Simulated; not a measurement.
# ZnO4: from a guess to a relaxed structure, part 2 of 3

Aim: relax a trial structure of ZnO4 and see where it ends.

DFT PBE, scalar-relativistic, plane waves, PAW.

## Step 4: Rough relaxation on the coarse mesh

The input, input.yaml:

```yaml
crystal:
  lattice:
    - [2.95652174, 0.0, 0.0]
    - [-1.47826087, 2.56042293, 0.0]
    - [0.0, 0.0, 9.46086957]
  atoms:
    - { symbol: Zn, position: [0.0, 0.0, 0.0] }
    - { symbol: O, position: [0.33333333, 0.66666667, 0.12], spin: 1.0 }
    - { symbol: O, position: [0.33333333, 0.66666667, 0.62], spin: 1.0 }
    - { symbol: O, position: [0.66666667, 0.33333333, 0.38], spin: 1.0 }
    - { symbol: O, position: [0.66666667, 0.33333333, 0.88], spin: 1.0 }
basis:
  ecutwfc: 420
kpoints:
  mp_grid: { grid: [6, 6, 2] }
hamiltonian:
  xc: pbe
scf:
  occupations: { method: gaussian, width: 0.1 }
  lower_state_search: "off"
output:
  forces: true
  stress: true
  eigenvalues: true
  populations: true
magnetization:
  spin_polarized: true
relax:
  adjacent_minimum: "off"
  f_tol: 0.04
  max_steps: 70
  cell: { stress_tol: 0.4 }
```

Launch:

```
> dft run input.yaml --threads 1 --pin off --max-ram 2048MiB --backend cpu --events-out ev --progress --plain --runs-dir out
```

Standard output:

```text
Warning: RAYON_NUM_THREADS=1 ignored (pool sized by the plan → 1); use --threads N
Engine: dft, x86_64-unknown-linux-gnu
Pseudopotentials: kind: paw
Pseudopotential: Zn, paw, valence charge 12, recommended cutoff 420 eV (normal), Zn.paw
Pseudopotential: O, paw, valence charge 6, recommended cutoff 420 eV (normal), O.paw
Functional definition: PBE
  parameter kappa = 0.804
  parameter beta = 0.06672455060314922
  exchange = pbe_x(kappa = kappa, mu = beta*pi^2/3)
  correlation = pbe_c(beta = beta)
Crystal: 5 atoms, lattice volume = 71.618 Å³
Basis set: ecut = 420 eV, 1375 PW (Γ), exchange–correlation on 40×40×128 points (8 copies of the dense FFT grid, shifted against one another)
Bands: 25, of which v1, the nominal top of the filled ones, is band 18 counted from 1 (17 counted from 0)
Symmetry: 12 space group operations
Space group: P-3m1 (ITA 164), of the structure as read, at distance tolerance 4.2e-5 Å
Magnetic group: BNS 164.85 (UNI 1315), of the structure as read, at distance tolerance 4.2e-5 Å
k-points: 14 of 72
Non-local potential: Zn, projectors of the file, l = 0: 2, l = 1: 2, l = 2: 3, l = 3: 1
Non-local potential: O, projectors of the file, l = 0: 2, l = 1: 2, l = 2: 1
PAW form: soft (Blöchl's): semilocal exchange-correlation on the pseudo side does not see the compensation charge
PAW one-centre angular grid: Zn, 590 points (default); XC on 64 Gauss nodes
PAW one-centre angular grid: O, 110 points (default); XC on 64 Gauss nodes
Starting moments: Σ|m| = 4 μB on 4 of 5 sites
Initial wavefunctions: pseudopotential atomic-orbital guess
Functional: x = pbe(κ = 0.804, μ = 0.2195149727645171), c = pbe(β = 0.06672455060314922)
SCF iter   1: F=—  HF=-5574.682975 eV  |F-HF|=—  |Δ(HF+E_count)|=         —  Δρ=1.44e-1 (↑3.50e-2 ↓1.44e-1)  dr2=5.74e1  dr2_m=2.56e0  M=3.840 μB ∫|m|=4.092 μB  β_m=0.30  ethr=3.10e-3  ⟨swp⟩=5.5  Hψ=2973  notcnv=0
preconditioner: auto → none  [metal: Δε(μ)=0.034 eV  Ē_g=13.044 eV  σ=0.100 eV  W_gap=0.19  n_scr=6 (ndim 8)  ℏωp=26.3 eV  f_vac=0.115  D(μ)=10.36/eV (n_scr^D=176)  sad-step TF]
SCF iter   2: F=—  HF=-5574.609846 eV  |F-HF|=—  |Δ(HF+E_count)|=   7.31e-2  Δρ=8.43e-2 (↑8.43e-2 ↓8.35e-2)  dr2=4.92e1  dr2_m=4.79e-2  M=3.778 μB ∫|m|=3.823 μB  β_m=0.30  ethr=3.10e-3  ⟨swp⟩=2.2  Hψ=1570  notcnv=0  defer=54
SCF iter   3: F=—  HF=-5573.416203 eV  |F-HF|=—  |Δ(HF+E_count)|=    1.19e0  Δρ=6.46e-2 (↑5.33e-2 ↓6.46e-2)  dr2=9.61e-1  dr2_m=2.21e0  M=6.000 μB ∫|m|=6.055 μB  β_m=1.00  ethr=3.10e-3  ⟨swp⟩=2.7  Hψ=1493  notcnv=0  defer=29
SCF iter   4: F=—  HF=-5573.841372 eV  |F-HF|=—  |Δ(HF+E_count)|=   4.25e-1  Δρ=2.62e-2 (↑8.83e-3 ↓2.62e-2)  dr2=3.26e0  dr2_m=7.77e-2  M=6.000 μB ∫|m|=6.103 μB  β_m=0.30  ethr=2.67e-3  ⟨swp⟩=2.0  Hψ=1397  notcnv=0  defer=30
SCF iter   5: F=—  HF=-5573.913438 eV  |F-HF|=—  |Δ(HF+E_count)|=   7.21e-2  Δρ=1.04e-2 (↑8.19e-3 ↓1.04e-2)  dr2=1.57e-2  dr2_m=4.91e-2  M=5.999 μB ∫|m|=6.082 μB  β_m=0.30  ethr=2.67e-3  ⟨swp⟩=1.8  Hψ=839  notcnv=0  defer=31
Mixer restart at iter 5: flushing history
spin-set hold released at iteration 5 (site moments contracting): the magnetisation degrees of freedom join the quasi-Newton model from the next iteration; the mixer history was flushed
SCF iter   6: F=—  HF=-5574.022446 eV  |F-HF|=—  |Δ(HF+E_count)|=   1.09e-1  Δρ=8.33e-3 (↑6.04e-3 ↓8.33e-3)  dr2=7.44e-3  dr2_m=3.08e-2  M=6.000 μB ∫|m|=6.093 μB  β_m=0.64  ethr=4.36e-5  ⟨swp⟩=2.6  Hψ=1362  notcnv=0  defer=43
SCF iter   7: F=—  HF=-5574.272463 eV  |F-HF|=—  |Δ(HF+E_count)|=   2.50e-1  Δρ=2.82e-2 (↑5.02e-3 ↓2.82e-2)  dr2=2.28e0  dr2_m=9.85e-2  M=6.000 μB ∫|m|=6.145 μB  β_m=0.38  ethr=2.07e-5  ⟨swp⟩=2.3  Hψ=1353  notcnv=0  defer=43  recentre
SCF iter   8: F=—  HF=-5574.151340 eV  |F-HF|=—  |Δ(HF+E_count)|=   1.21e-1  Δρ=9.70e-3 (↑1.75e-3 ↓9.70e-3)  dr2=2.51e-1  dr2_m=1.70e-2  M=6.000 μB ∫|m|=6.118 μB  β_m=0.26  ethr=2.07e-5  ⟨swp⟩=2.1  Hψ=1600  notcnv=0  defer=54
SCF iter   9: F=—  HF=-5574.137951 eV  |F-HF|=—  |Δ(HF+E_count)|=   1.34e-2  Δρ=1.21e-3 (↑9.99e-4 ↓1.21e-3)  dr2=5.14e-4  dr2_m=5.88e-4  M=6.000 μB ∫|m|=6.128 μB  β_m=0.54  ethr=2.07e-5  ⟨swp⟩=2.0  Hψ=1113  notcnv=0  defer=52
SCF iter  10: F=—  HF=-5574.138181 eV  |F-HF|=—  |Δ(HF+E_count)|=   2.30e-4  Δρ=5.23e-4 (↑5.23e-4 ↓4.91e-4)  dr2=1.47e-4  dr2_m=1.49e-4  M=6.000 μB ∫|m|=6.131 μB  β_m=0.66  ethr=1.43e-6  ⟨swp⟩=2.0  Hψ=1371  notcnv=0  defer=50
SCF iter  11: F=—  HF=-5574.138287 eV  |F-HF|=—  |Δ(HF+E_count)|=   1.06e-4  Δρ=1.92e-4 (↑1.11e-4 ↓1.92e-4)  dr2=1.33e-5  dr2_m=1.12e-5  M=6.000 μB ∫|m|=6.134 μB  β_m=0.66  ethr=4.09e-7  ⟨swp⟩=2.0  Hψ=979  notcnv=0  defer=50
SCF iter  12: F=—  HF=-5574.138229 eV  |F-HF|=—  |Δ(HF+E_count)|=   5.74e-5  Δρ=1.00e-4 (↑4.22e-5 ↓1.00e-4)  dr2=7.67e-6  dr2_m=2.45e-6  M=6.000 μB ∫|m|=6.135 μB  β_m=0.74  ethr=3.68e-8  ⟨swp⟩=2.1  Hψ=1128  notcnv=0  defer=50
SCF iter  13: F=—  HF=-5574.138230 eV  |F-HF|=—  |Δ(HF+E_count)|=   6.80e-7  Δρ=4.68e-5 (↑1.77e-5 ↓4.68e-5)  dr2=2.84e-6  dr2_m=3.73e-7  M=6.000 μB ∫|m|=6.135 μB  β_m=0.73  ethr=2.13e-8  ⟨swp⟩=2.3  Hψ=1115  notcnv=0  defer=50
SCF iter  14: F=—  HF=-5574.138230 eV  |F-HF|=—  |Δ(HF+E_count)|=   7.67e-8  Δρ=1.43e-5 (↑6.22e-6 ↓1.43e-5)  dr2=3.65e-7  dr2_m=5.14e-8  M=6.000 μB ∫|m|=6.135 μB  β_m=0.70  ethr=7.88e-9  ⟨swp⟩=2.4  Hψ=920  notcnv=0  defer=50
SCF iter  15: F=-5574.138230 eV  HF=-5574.138230 eV  |F-HF|=2.19e-9  |Δ(HF+E_count)|=   1.37e-8  Δρ=5.21e-6 (↑2.53e-6 ↓5.21e-6)  dr2=7.38e-9  dr2_m=7.32e-9  M=6.000 μB ∫|m|=6.135 μB  ethr=2.78e-10  ⟨swp⟩=6.6  Hψ=2580  notcnv=0
SCF 1 converged in 15 iterations: F = -5574.138230 eV  dr2 = 7.38e-9
relax step   1: F+E_penalty+E_count = -5574.13823003 eV  Δ(F+E_penalty+E_count) = +0.000e0 eV  max|allowed force component| = 9.181e-1 eV/Å  Δτ_max = 0.0000 Å  P = -4.660 GPa  Ω = 71.618 Å³  (15 SCF iters, dr2 threshold 1.00e-7 eV, accepted)
[... from here on, the SCF cycles and remarks between the steps are left out ...]
relax step   2: F+E_penalty+E_count = -5574.44527747 eV  Δ(F+E_penalty+E_count) = -3.070e-1 eV  max|allowed force component| = 6.439e-1 eV/Å  Δτ_max = 0.1232 Å  P = -3.030 GPa  Ω = 69.170 Å³  energy of the carried Pulay correction = +1.184e-2 eV  (12 SCF iters, dr2 threshold 5.00e-7 eV, accepted)
relax step   3: F+E_penalty+E_count = -5574.68769334 eV  Δ(F+E_penalty+E_count) = -2.424e-1 eV  max|allowed force component| = 4.127e-1 eV/Å  Δτ_max = 0.1950 Å  P = -0.824 GPa  Ω = 67.968 Å³  energy of the carried Pulay correction = +1.781e-2 eV  (11 SCF iters, dr2 threshold 5.00e-7 eV, accepted)
relax step   4: F+E_penalty+E_count = -5574.70396855 eV  Δ(F+E_penalty+E_count) = -1.628e-2 eV  max|allowed force component| = 5.956e-2 eV/Å  Δτ_max = 0.0451 Å  P = -0.563 GPa  Ω = 68.855 Å³  energy of the carried Pulay correction = +1.339e-2 eV  (13 SCF iters, dr2 threshold 5.00e-7 eV, accepted)
relax step   5: F+E_penalty+E_count = -5574.70984082 eV  Δ(F+E_penalty+E_count) = -5.872e-3 eV  max|allowed force component| = 1.464e-2 eV/Å  Δτ_max = 0.0124 Å  P = -0.125 GPa  Ω = 67.984 Å³  energy of the carried Pulay correction = +1.773e-2 eV  (9 SCF iters, dr2 threshold 5.00e-7 eV, accepted)
relax step   6: F+E_penalty+E_count = -5574.71156396 eV  Δ(F+E_penalty+E_count) = -1.723e-3 eV  max|allowed force component| = 1.390e-2 eV/Å  Δτ_max = 0.0000 Å  P = -0.116 GPa  Ω = 67.984 Å³  stress off target by 7.71e-1 GPa  SCF on the basis re-selected at this cell (its energy is not comparable with the rows above)  (9 SCF iters)
relax step   7: F+E_penalty+E_count = -5574.72905194 eV  Δ(F+E_penalty+E_count) = -1.749e-2 eV  max|allowed force component| = 1.011e-1 eV/Å  Δτ_max = 0.0308 Å  P = +0.916 GPa  Ω = 65.459 Å³  energy of the carried Pulay correction = +1.314e-2 eV  (10 SCF iters, dr2 threshold 5.00e-7 eV, accepted)
relax step   8: F+E_penalty+E_count = -5574.72771036 eV  Δ(F+E_penalty+E_count) = +1.342e-3 eV  max|allowed force component| = 3.620e-2 eV/Å  Δτ_max = 0.0036 Å  P = +0.184 GPa  Ω = 66.062 Å³  energy of the carried Pulay correction = +9.935e-3 eV  (7 SCF iters, dr2 threshold 5.00e-7 eV, accepted)
relax step   9: F+E_penalty+E_count = -5574.72094639 eV  Δ(F+E_penalty+E_count) = +6.764e-3 eV  max|allowed force component| = 3.638e-2 eV/Å  Δτ_max = 0.0000 Å  P = -0.002 GPa  Ω = 66.062 Å³  stress off target by 3.34e-1 GPa  SCF on the basis re-selected at this cell (its energy is not comparable with the rows above)  (9 SCF iters)
basis re-selected at this cell: Δ(F+E_penalty+E_count) = +6.764e-3 eV, ΔP = -0.185 GPa vs the last step (what re-selecting the basis moved, of the pressure what is left beyond the Pulay correction that the steps carried, after the strain that the cell walked since its last selection, with what the two solves' SCF thresholds leave and, on support functions, any second-order correction that the steps lacked; it is no measure of the basis error at this ecutwfc). This SCF's stress stands 3.34e-1 GPa from its target on what of the cell is left free (relax.cell.stress_tol is 4.00e-1 GPa) and its largest allowed force component is 3.64e-2 eV/Å (relax.f_tol is 4.00e-2 eV/Å): within both
SCF converged after 9 iterations
Magnetization: 6.0000 μB (21.0000 up, 15.0000 down)
Absolute magnetization: 6.1309 μB (∫|ρ↑−ρ↓|, with the PAW one-centre terms)
Spin contamination: 0.0225 ħ² per cell (⟨S²⟩ above its minimum at these occupations)
Per-site moments (μB) at R_I (Å): [(0.22604545719961042, 0.8285115805000571), (0.8428599375402982, 0.8285115805000575), (1.8637547809025286, 0.949414500191903), (1.863754780902528, 0.949414500191903), (0.8428599375402974, 0.8285115805000571)]
Free energy (F): -5574.720946 eV
Harris-Foulkes:  -5574.720946 eV  (|F-HF|=1.82e-11)
Internal energy: -5574.711345 eV  (E = F + TS)
E sigma→0 (E₀):  -5574.716145 eV
Entropy (-TS):   -0.009602 eV (-1.920 meV/atom)
Fermi energy:    1.682021 eV
--- Per-component energies (eV) ---
  E_band       = -164.093610
  E_kinetic    = 802.885272
  E_local      = -4164.484831  (includes V_loc(G=0)·N_el)
  E_nonlocal   = 809.656715
  E_hartree    = 1666.917026
  E_xc         = -422.585179
  E_vxc        = -415.361872  (∫ρ·V_xc dr)
  E_paw        = -2453.666091  (= ΣΔE_a)
  E_vpaw       = -530.631556  (= ΣTr[D̂ρ^β])
  E_aug_tail   = 0.008717  (compensation charges beyond the density's cutoff)
  E_ewald      = -1813.442974
  E_smearing   = -0.009602  (= −TS)
  E_closure    = -0.000000  (closes the sum)
  Σ components = -5574.720946   (vs F -5574.720946, Δ=0.00e0)
--- Forces (eV/Å), atoms counted from 1 ---
  atom   1  Zn     0.00000000     0.00000000     0.00000000
  atom   2  O      0.00000000     0.00000000     0.03637801
  atom   3  O      0.00000000     0.00000000    -0.02021416
  atom   4  O     -0.00000000    -0.00000000     0.02021416
  atom   5  O      0.00000000    -0.00000000    -0.03637801
  max |Σ_I F_I| component: 5.78e-18 eV/Å
--- Stress (GPa, compression-positive) ---
        0.164124      -0.000000      -0.000000
       -0.000000       0.164124      -0.000000
       -0.000000      -0.000000      -0.333503
  P = ⅓ Tr σ = -0.0018 GPa (-0.018 kbar)
--- Band table (eV; the first three rows and the last of 28) ---
  k-point 0 ↑: bands = ["-17.2879", "-16.8994", "-15.6143", "-14.9684", "-4.9530", "-4.9530", "-4.5636", "-3.6147", "-3.6147", "-1.7432", "-0.9703", "-0.6931", "-0.6931", "-0.6470", "0.0272", "0.0272", "0.3213", "0.3213", "0.7711", "1.1697", "1.1697", "7.2836", "10.1647", "12.5396", "14.3426"]
  k-point 1 ↑: bands = ["-17.2510", "-16.9608", "-15.5469", "-15.0122", "-4.9531", "-4.9531", "-4.5525", "-3.6147", "-3.6147", "-1.5995", "-1.4820", "-0.6957", "-0.6957", "0.0415", "0.0415", "0.0976", "0.3078", "0.3078", "0.3602", "1.1713", "1.1713", "7.3867", "9.9781", "12.7903", "14.1620"]
  k-point 2 ↑: bands = ["-17.0611", "-16.7239", "-15.6156", "-15.0132", "-4.8726", "-4.8300", "-4.3850", "-3.7460", "-3.6631", "-1.8090", "-1.4803", "-1.3758", "-0.8712", "-0.6233", "-0.2431", "-0.0363", "0.2122", "0.3534", "0.6191", "0.8723", "1.1664", "8.2732", "10.9549", "13.0198", "14.7941"]
  k-point 13 ↓: bands = ["-14.3982", "-14.3982", "-12.2209", "-12.2209", "-4.0848", "-4.0848", "-3.3763", "-3.3756", "-3.3756", "-2.6869", "-0.5796", "-0.5796", "-0.1287", "0.8659", "0.9008", "0.9008", "2.4470", "2.4470", "3.4947", "4.0330", "4.0330", "11.8616", "14.4164", "15.3259", "15.3259"]
--- Relaxed structure (7 steps of the walk, 7 accepted, 2 SCFs on fresh bases) ---
  F+E_penalty+E_count = -5574.72094639 eV   max|allowed force component| = 3.638e-2 eV/Å   (the final SCF, on the basis selected at the relaxed cell)
  cell:  # Å, volume = 66.0623 Å³
    - [3.053946382673215, -4.204814631744669e-33, -3.886408424061427e-17]
    - [-1.5269731913366076, 2.6447951491905974, 1.9432042120307134e-17]
    - [-1.243650696856523e-16, -7.020212261269257e-33, 8.179005535571351]
  atoms:
    - { symbol: Zn, position: [1.4127396714548734e-34, 8.12367485883695e-34, -1.8335772025412322e-20] }
    - { symbol: O, position: [0.33333333333333337, 0.6666666666666667, 0.11760660203817593] }
    - { symbol: O, position: [0.3333333333333333, 0.6666666666666667, 0.5904373302014533] }
    - { symbol: O, position: [0.6666666666666667, 0.33333333333333337, 0.40956266979854705] }
    - { symbol: O, position: [0.6666666666666667, 0.33333333333333337, 0.8823933979618243] }
--- Löwdin populations: 5 sites ---
  site symbol       q [e]    m [muB]
     0     Zn     10.3502     0.1551
     1      O      6.7305     0.9545
     2      O      6.0112     1.9811
     3      O      6.0112     1.9811
     4      O      6.7305     0.9545
  spilling = 0.004625 (of n_electrons = 36.000000)
```

It took 22 s on 1 thread of Intel Xeon Platinum 8488C (Sapphire Rapids), shared host; peak memory 0.41 GiB.

The steps of the relaxation:

| step | energy from step 1 (eV/cell) | largest force component (eV/Å) | pressure (GPa) | volume (Å³) |
| --- | --- | --- | --- | --- |
| 1 | 0.0000 | 0.9181 | -4.66 | 71.62 |
| 2 | -0.3070 | 0.6439 | -3.03 | 69.17 |
| 3 | -0.5495 | 0.4127 | -0.82 | 67.97 |
| 4 | -0.5657 | 0.0596 | -0.56 | 68.86 |
| 5 | -0.5716 | 0.0146 | -0.12 | 67.98 |
| 6 | -0.5733 | 0.0139 | -0.12 | 67.98 |
| 7 | -0.5908 | 0.1011 | 0.92 | 65.46 |
| 8 | -0.5895 | 0.0362 | 0.18 | 66.06 |
| 9 | -0.5827 | 0.0364 | 0.00 | 66.06 |

Step 1 is the start. Steps 6, 9 each repeat the geometry before them on a plane-wave basis chosen anew, so the energy can jump there without any move. The walk judges its steps with a correction for the finite basis (Pulay term) that this column leaves out, so accepted steps can climb here and lower ones be refused.

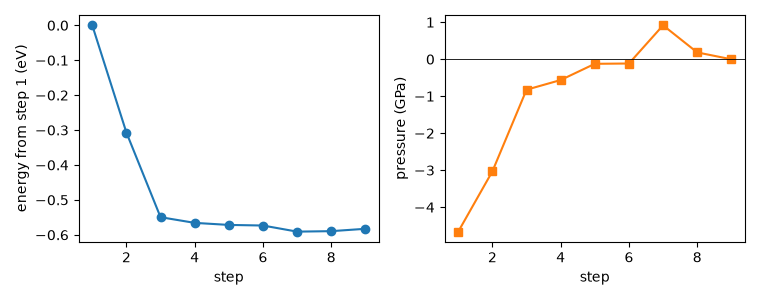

Energy and pressure along the relaxation.

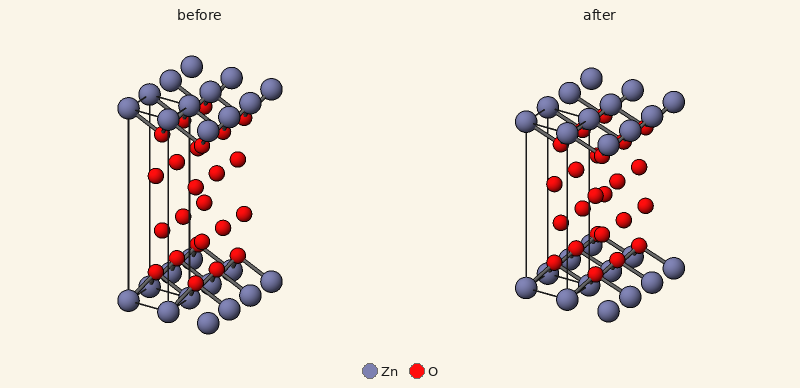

Before and after, at one scale.

|  | before | after | change |
| --- | --- | --- | --- |
| a (Å) | 2.957 | 3.054 | +3.3 % |
| b (Å) | 2.957 | 3.054 | +3.3 % |
| c (Å) | 9.461 | 8.179 | -13.5 % |
| volume (Å³/atom) | 14.32 | 13.21 | -7.8 % |
| shortest distance (Å) | 2.050 | 2.009 | -2.0 % |
| space group (0.01 Å) | P-3m1 | P-3m1 | same |

Forces and stress were held to the start's 12 operations: a distortion of lower symmetry was not tested.

Per atom:

| atom | moment in the atom's sphere (μB) | Löwdin electrons |
| --- | --- | --- |
| Zn1 | 0.23 | 10.35 |
| O2 | 0.84 | 6.73 |
| O3 | 1.86 | 6.01 |
| O4 | 1.86 | 6.01 |
| O5 | 0.84 | 6.73 |

The Löwdin counts miss 0.17 of the 36 electrons, which the atomic orbitals do not span, so they are no charges.

(Part 2 of 3 ends here.)
